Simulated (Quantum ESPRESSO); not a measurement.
# Unfolded bands of an AlN–GaN alloy

An alloy of AlN and GaN with 62.5 % of GaN (Al₃Ga₅N₈, 16 atoms in one periodic arrangement; its atoms are relaxed, its cell lies between those of the end members). It has the zinc-blende structure, where AlN and GaN usually take the wurtzite one. The map gives the weight that the alloy's states hold at each wave vector k of the two-atom cell. For this picture levels are drawn 160 meV wide (full width at half height); bright means much weight. Computed with LDA in Quantum ESPRESSO (a plane-wave cutoff of 544 eV and 6 × 6 × 6 k-points). Zero is the highest filled state on the path.

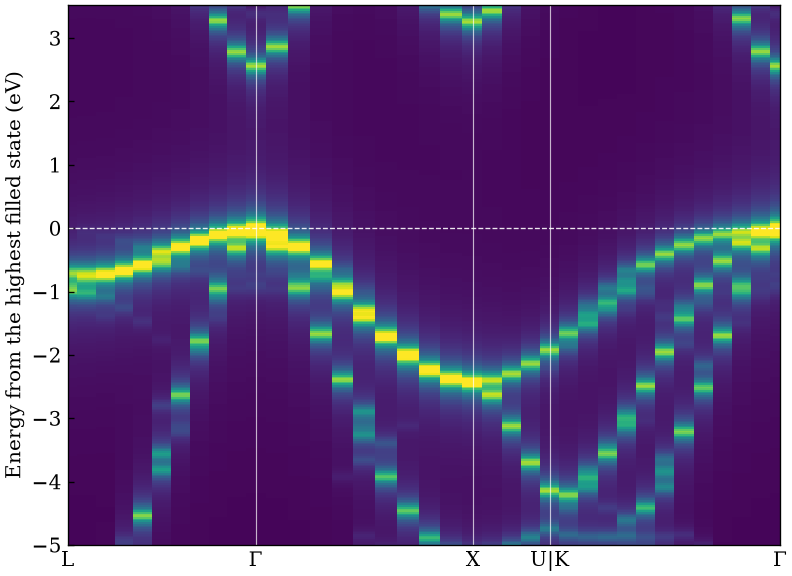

The table counts levels that hold over a fifth of a state; what lies within 0.08 eV is counted together and can hold more than one state. Of the labelled points, Γ has the lowest empty level, at 2.56 eV.

| point | highest filled level (eV) | small-cell states held | lowest empty level (eV) | small-cell states held  |
| --- | --- | --- | --- | --- |
| L | −0.66 | 0.99 | over 3.5 | – |
| Γ | 0.00 | 1.91 | 2.56 | 0.98 |
| X | −2.43 | 1.99 | 3.26 | 0.99 |
| U | −1.92 | 0.96 | over 3.5 | – |
| K | −1.92 | 0.96 | over 3.5 | – |

Semilocal gaps are too small as a rule, and one small cell can't show the smooth broadening of a true random alloy. Spin–orbit coupling is left out.

Measured cost of this study's runs, whether or not they are used above (Quantum ESPRESSO's pw.x, LDA, Al3Ga5N8, 16 atoms, cutoff 544.2 eV), all on 4 MPI ranks of Intel Xeon 6975P-C (Granite Rapids), shared host:

| run | k-mesh | wall time |
| --- | --- | --- |
| SCF | 6×6×6 | 62 s |
| bands at fixed density | – | 75 s |

Each time is that of one step. Some steps read the files of earlier runs, which need not all be listed here.

[This study's Quantum ESPRESSO runs used version 7.5.]
